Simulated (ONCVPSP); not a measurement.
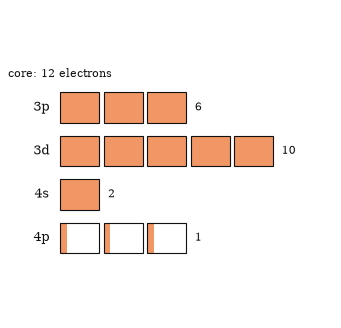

The valence shells of the reference configuration: a box for each of the 2l + 1 orbitals, shaded by the share of the shell that is filled, with the electron count at the right.

## Pseudopotential generation for Ga (part 1 of 2)

System: gallium (Ga, Z = 31), core [Ne] 3s2, reference valence 3p6 3d10 4s2 4p1, valence charge 19.
Method: ONCV potential, PBE, fully relativistic, made with ONCVPSP 4.0.1.

## Key numbers

- outcome: generated, with a ghost state
- cutoffs needed: 51 Ha and 58 Ha (the cutoffs at which the residual kinetic energy of the hardest occupied pseudo-wave falls to 1 and 0.1 mHa per electron)
- ghost test: GHOST(-) flagged for s at -35.7 eV; no localised positive-energy state flagged
- configuration tests: 2 of 4 tests not solved
- rms error of d²Exc/dni dnj: 6.85 mHa without and 6.40 mHa with the model core
- largest excitation error among the tests solved: +1.6 meV (all-electron minus pseudo) for 3p6 3d10 4s1 4p0
- range over which the phases arctan(r R′/R) at the test radius agree within 0.05 rad (a looser test near the poles than one of phase shifts): p3/2: over the whole range computed; p1/2: over the whole range computed; d5/2: over the whole range computed; d3/2: over the whole range computed; s: not judged, the stored energies step over a narrow level; f7/2: not judged, local potential alone; f5/2: not judged, local potential alone
- hardware: 1 CPU thread, shared host
- wall time: 5.4 s

## Remarks

The potential has a bound ghost state, so it can't be used as it stands. Warnings of the program, in the generation or the tests: psatom_r: WARNING lschvkbb convergence error n,l,kap,iter= 3 1 -2.

## The input
```
# ATOM AND REFERENCE CONFIGURATION
# atsym  z   nc   nv     iexc    psfile
  Ga 31.00    4    4        4      upf
#
#   n    l    f
    1    0    2.00
    2    0    2.00
    2    1    6.00
    3    0    2.00
    3    1    6.00
    3    2   10.00
    4    0    2.00
    4    1    1.00
#
# PSEUDOPOTENTIAL AND OPTIMIZATION
# lmax
    2
#
#   l,   rc,      ep,       ncon, nbas, qcut
    0    1.85    0.00    4    7    3.00
    1    1.35    0.00    4    8   12.70
    2    1.35    0.00    4    9   10.80
#
# LOCAL POTENTIAL
# lloc, lpopt,  rc(5),   dvloc0
    4    5    0.85    2.00
#
# VANDERBILT-KLEINMAN-BYLANDER PROJECTORs
# l, nproj, debl
    0    2    2.50
    1    3    2.20
    2    2    1.50
#
# MODEL CORE CHARGE
# icmod, fcfact, rcfact
    3    5.75    1.15
#
# LOG DERIVATIVE ANALYSIS
# epsh1, epsh2, depsh
   -5.00    5.00    0.04
#
# OUTPUT GRID
# rlmax, drl
    6.00    0.01
#
# TEST CONFIGURATIONS
# ncnf
    4
# nvcnf
#   n    l    f
    4
    3    1    6.00
    3    2   10.00
    4    0    2.00
    4    1    0.00
#
    4
    3    1    6.00
    3    2   10.00
    4    0    1.00
    4    1    0.00
#
    4
    3    1    6.00
    3    2   10.00
    4    0    0.00
    4    1    0.00
#
    4
    3    1    6.00
    3    2    9.00
    4    0    0.00
    4    1    0.00
#
```

Run as:
```bash
oncvpspr.x < Ga.dat > Ga.out
```

## Log (extracts)
```
ONCVPSP  (Optimized Norm-Conservinng Vanderbilt PSeudopotential)
relativistic version 4.0.1

#   n    l    f        energy (Ha)
    1    0    2.00    -3.7583740D+02
    2    0    2.00    -4.6371650D+01
    2    1    6.00    -4.0032105D+01    -4.1048379D+01
    3    0    2.00    -5.4418276D+00
    3    1    6.00    -3.5884777D+00    -3.7217216D+00
    3    2   10.00    -6.9699814D-01    -7.1395769D-01
    4    0    2.00    -3.2880775D-01
    4    1    1.00    -9.3403228D-02    -9.7652274D-02

Reference configufation results
  iterations    32
  all-electron total energy (Ha)   -1.94401869D+03

Begin loop to  construct optimized pseudo wave functions
and semi-local pseudopoentials for all angular momenta

   Wellstate for l =  0  n =  6 kap= -1
     eigenvalue =   2.1712
     asymptotic potential =   2.6712
     half-point radius =  3.8151

Calculating optimized projector #   1

 for l=   0

    Fraction of norm inside rc  0.328997
    Optimizing pswf for qcut=   3.00 a_B^-1,  ecut=   4.51 Ha
    Residual kinetic energy error=  8.79D-03 Ha

    Energy error per electron        Cutoff
         Ha          eV             Ha
         0.01000     0.27211        4.32
         0.00100     0.02721       22.50
         0.00010     0.00272       33.09
         0.00001     0.00027       38.82

Calculating optimized projector #   2

 for l=   0

    Fraction of norm inside rc  0.111199
    Optimizing pswf for qcut=   3.00 a_B^-1,  ecut=   4.51 Ha
    Residual kinetic energy error=  1.02D-01 Ha

    Energy error per electron        Cutoff
         Ha          eV             Ha
         0.01000     0.27211        7.37
         0.00100     0.02721       20.39
         0.00010     0.00272       34.81
         0.00001     0.00027       40.57

   Wellstate for l =  1  n =  5 kap= -2
     eigenvalue =   2.1066
     asymptotic potential =   2.6066
     half-point radius =  2.7419

Calculating optimized projector #   1

 for l=   1

    Fraction of norm inside rc  0.975282
    Optimizing pswf for qcut=  12.71 a_B^-1,  ecut=  80.75 Ha
    Residual kinetic energy error=  5.98D-09 Ha

    Energy error per electron        Cutoff
         Ha          eV             Ha
         0.01000     0.27211       39.64
         0.00100     0.02721       49.40
         0.00010     0.00272       57.61
         0.00001     0.00027       64.62

Calculating optimized projector #   2

 for l=   1

    Fraction of norm inside rc  0.032172
    Optimizing pswf for qcut=  12.71 a_B^-1,  ecut=  80.75 Ha
    Residual kinetic energy error=  9.37D-10 Ha

    Energy error per electron        Cutoff
         Ha          eV             Ha
         0.01000     0.27211       25.40
         0.00100     0.02721       37.60
         0.00010     0.00272       48.36
         0.00001     0.00027       57.36

Calculating optimized projector #   3

 for l=   1

    Fraction of norm inside rc  0.118563
    Optimizing pswf for qcut=  12.71 a_B^-1,  ecut=  80.75 Ha
    Residual kinetic energy error=  1.02D-08 Ha

    Energy error per electron        Cutoff
         Ha          eV             Ha
         0.01000     0.27211       33.57
         0.00100     0.02721       45.45
         0.00010     0.00272       55.22
         0.00001     0.00027       63.61

   Wellstate for l =  1  n =  5 kap=  1
     eigenvalue =   2.1023

Calculating optimized projector #   1

 for l=   1

    Fraction of norm inside rc  0.977812
    Optimizing pswf for qcut=  12.71 a_B^-1,  ecut=  80.75 Ha
    Residual kinetic energy error=  6.55D-09 Ha

    Energy error per electron        Cutoff
         Ha          eV             Ha
         0.01000     0.27211       40.23
         0.00100     0.02721       49.92
         0.00010     0.00272       58.07
         0.00001     0.00027       65.04

Calculating optimized projector #   2

 for l=   1

    Fraction of norm inside rc  0.034882
    Optimizing pswf for qcut=  12.71 a_B^-1,  ecut=  80.75 Ha
    Residual kinetic energy error=  1.33D-09 Ha

    Energy error per electron        Cutoff
         Ha          eV             Ha
         0.01000     0.27211       26.21
         0.00100     0.02721       38.49
         0.00010     0.00272       49.23
         0.00001     0.00027       58.20

Calculating optimized projector #   3

 for l=   1

    Fraction of norm inside rc  0.122714
    Optimizing pswf for qcut=  12.71 a_B^-1,  ecut=  80.75 Ha
    Residual kinetic energy error=  1.40D-08 Ha

    Energy error per electron        Cutoff
         Ha          eV             Ha
         0.01000     0.27211       34.33
         0.00100     0.02721       46.20
         0.00010     0.00272       56.00
         0.00001     0.00027       64.41

   Wellstate for l =  2  n =  4 kap= -3
     eigenvalue =   0.8030
     asymptotic potential =   1.3030
     half-point radius =  3.0082

Calculating optimized projector #   1

 for l=   2

    Fraction of norm inside rc  0.886381
    Optimizing pswf for qcut=  10.79 a_B^-1,  ecut=  58.18 Ha
    Residual kinetic energy error=  6.90D-05 Ha

    Energy error per electron        Cutoff
         Ha          eV             Ha
         0.01000     0.27211       44.69
         0.00100     0.02721       51.19
         0.00010     0.00272       57.86
         0.00001     0.00027      160.88

Calculating optimized projector #   2

 for l=   2

    Fraction of norm inside rc  0.081553
    Optimizing pswf for qcut=  10.79 a_B^-1,  ecut=  58.18 Ha
    Residual kinetic energy error=  6.41D-05 Ha

    Energy error per electron        Cutoff
         Ha          eV             Ha
         0.01000     0.27211       41.56
         0.00100     0.02721       50.17
         0.00010     0.00272       57.17
         0.00001     0.00027      104.22

   Wellstate for l =  2  n =  4 kap=  2
     eigenvalue =   0.7860

Calculating optimized projector #   1

 for l=   2

    Fraction of norm inside rc  0.889526
    Optimizing pswf for qcut=  10.79 a_B^-1,  ecut=  58.18 Ha
    Residual kinetic energy error=  7.04D-05 Ha

    Energy error per electron        Cutoff
         Ha          eV             Ha
         0.01000     0.27211       44.76
         0.00100     0.02721       51.24
         0.00010     0.00272       57.95
         0.00001     0.00027      161.39

Calculating optimized projector #   2

 for l=   2

    Fraction of norm inside rc  0.080830
    Optimizing pswf for qcut=  10.79 a_B^-1,  ecut=  58.18 Ha
    Residual kinetic energy error=  6.55D-05 Ha

    Energy error per electron        Cutoff
         Ha          eV             Ha
         0.01000     0.27211       41.61
         0.00100     0.02721       50.21
         0.00010     0.00272       57.24
         0.00001     0.00027      105.07

Construct Vanderbilt / Kleinmman-Bylander projectors

B matrix Hermiticity error, ll=  0  kap= -1
   1   2   -1.3286D-04

  Orthonormal projector coefficients  1.1295E+01  1.1930E+00

B matrix Hermiticity error, ll=  1  kap= -2
   1   2    3.0005D-04
   1   3   -8.3164D-04
   2   3    7.4507D-05

  Orthonormal projector coefficients  2.8444E+00 -1.1834E+00 -9.1101E-02

B matrix Hermiticity error, ll=  1  kap=  1
   1   2    3.2088D-04
   1   3   -8.6420D-04
   2   3    7.6985D-05

  Orthonormal projector coefficients  2.7208E+00 -1.4023E+00 -1.3268E-01

B matrix Hermiticity error, ll=  2  kap= -3
   1   2    2.0222D-04

  Orthonormal projector coefficients -8.4033E+00 -3.4806E+00

B matrix Hermiticity error, ll=  2  kap=  2
   1   2    2.0422D-04

  Orthonormal projector coefficients -8.4477E+00 -3.5060E+00

 Orthonormal scalar projector coefficients, l =  1
  2.7985E+00 -1.2552E+00 -1.0357E-01  2.3099E-03 -1.3651E-04 -3.1877E-06

 Orthonormal spin-orbit projector coefficients, l =  1
  2.5699E-01 -1.0872E-01  9.7669E-02  1.1473E-02 -1.2753E-03 -7.3275E-05

 Orthonormal scalar projector coefficients, l =  2
 -8.4211E+00 -3.4907E+00 -8.4576E-07 -3.1395E-07

 Orthonormal spin-orbit projector coefficients, l =  2
  1.8018E-02  1.0251E-02 -2.6105E-04 -7.1948E-05

Model core correction analysis
  based on d2Exc/dn_idn_j

d2excae - all-electron derivatives

   -3.066221D-02   -2.408900D-02   -2.061378D-03   -7.865602D-04
   -2.408906D-02   -2.329386D-02   -4.778698D-03   -1.929344D-03
   -2.061281D-03   -4.778352D-03   -2.714149D-02   -2.031908D-02
   -7.865426D-04   -1.929146D-03   -2.031710D-02   -2.366086D-02

d2excps - pseudofunction derivatives with no core correction

   -4.823037D-02   -3.525574D-02   -2.300779D-03   -1.289826D-03
   -3.525596D-02   -3.350274D-02   -5.989895D-03   -2.310676D-03
   -2.300511D-03   -5.989142D-03   -3.254002D-02   -2.437393D-02
   -1.289819D-03   -2.310205D-03   -2.437096D-02   -2.834668D-02

rms 2nd derivative error    6.846890E-03

rmatch, rhocmatch    0.3560   63.1060

Teter function model core charge with specified parameters

d2excps - pseudofunction derivatives with core correction

   -4.550500D-02   -3.511955D-02   -2.278252D-03   -1.182615D-03
   -3.511977D-02   -3.349260D-02   -5.988699D-03   -2.305359D-03
   -2.277981D-03   -5.987947D-03   -3.253985D-02   -2.437305D-02
   -1.182586D-03   -2.304887D-03   -2.437007D-02   -2.834246D-02

rms 2nd derivative error    6.399273E-03

Pseudoatom total energy -192.336015

Diagnostic tests using Vanderbilt-Kleinman-Bylander pseudopotentials
  relativistic with J = L +/- 1/2 projectors

   l  kap   rcore       rmatch      e in        delta e    norm test   slope test

   0  -1   1.8555589   1.9118977  -0.3288078  -0.0000011   1.0000440   1.0002282
   0  -1   1.8555589   1.9118977   2.1711922   0.0000029   1.0002000   1.0002000

   1  -2   1.3513933   1.3924246  -3.5884777  -0.0000032   1.0002453   1.0002340
   1   1   1.3513933   1.3924246  -3.7217216   0.0000052   1.0002553   1.0002355
   1  -2   1.3513933   1.3924246  -0.0934032   0.0000042   1.0000569   1.0000253
   1   1   1.3513933   1.3924246  -0.0976523   0.0000119   1.0001016   1.0000621
   1  -2   1.3513933   1.3924246   2.1065968   0.0001112   1.0002635   1.0002635
   1   1   1.3513933   1.3924246   2.0936009   0.0001434   1.0002571   1.0002571

   2  -3   1.3513933   1.3924246  -0.6969981  -0.0000085   1.0001695   1.0001988
   2   2   1.3513933   1.3924246  -0.7139577  -0.0000017   1.0001833   1.0001777
   2  -3   1.3513933   1.3924246   0.8030019   0.0000140   1.0002878   1.0002878
   2   2   1.3513933   1.3924246   0.8004117   0.0000190   1.0002843   1.0002843

Diagnostic tests using Vanderbilt-Kleinman-Bylander pseudopotentials
  relativistic with scalar and spin-orbit non-local projectors

   l  kap   rcore       rmatch      e in        delta e    norm test   slope test

   0  -1   1.8555589   1.9118977  -0.3288078  -0.0000011   1.0000440   1.0002282
   0  -1   1.8555589   1.9118977   2.1711922   0.0000029   1.0002000   1.0002000

   1  -2   1.3513933   1.3924246  -3.5884777  -0.0000024   1.0002440   1.0002328
   1   1   1.3513933   1.3924246  -3.7217216   0.0000033   1.0002517   1.0002316
   1  -2   1.3513933   1.3924246  -0.0934032   0.0000039   1.0000537   1.0000256
   1   1   1.3513933   1.3924246  -0.0976523   0.0000114   1.0000956   1.0000628
   1  -2   1.3513933   1.3924246   2.1065968   0.0001016   1.0002634   1.0002634
   1   1   1.3513933   1.3924246   2.0936009   0.0001245   1.0002573   1.0002573

   2  -3   1.3513933   1.3924246  -0.6969981  -0.0000085   1.0001695   1.0001988
   2   2   1.3513933   1.3924246  -0.7139577  -0.0000017   1.0001833   1.0001777
   2  -3   1.3513933   1.3924246   0.8030019   0.0000140   1.0002878   1.0002878
   2   2   1.3513933   1.3924246   0.8004117   0.0000190   1.0002843   1.0002843

Ghost test for J = L + 1/2

 Testing for bound ghosts
   n   l    E NL Schr. Eq   E Basis Diag.   E Cutoff

       0                       -1.313032     54.17  WARNING - GHOST(-)
   1   0       -0.328809       -0.322045     54.17

   2   1       -3.588481       -3.588480    217.68
   3   1       -0.093399        0.065422    217.68

   3   2       -0.697007       -0.696488    243.09

 Testing for highly-localized positive-energy ghosts
       l    <radius>/rc     E Basis Diag.   E Cutoff

Ghost test for J = L - 1/2

 Testing for bound ghosts
   n   l    E NL Schr. Eq   E Basis Diag.   E Cutoff

       0                       -1.313032     54.17  WARNING - GHOST(-)
   1   0       -0.328809       -0.322045     54.17

   2   1       -3.721716       -3.721716    217.68
   3   1       -0.097640        0.054649    217.68

   3   2       -0.713959       -0.713480    243.09

 Testing for highly-localized positive-energy ghosts
       l    <radius>/rc     E Basis Diag.   E Cutoff

Test configuration 0
```

(Continued in part 2.)
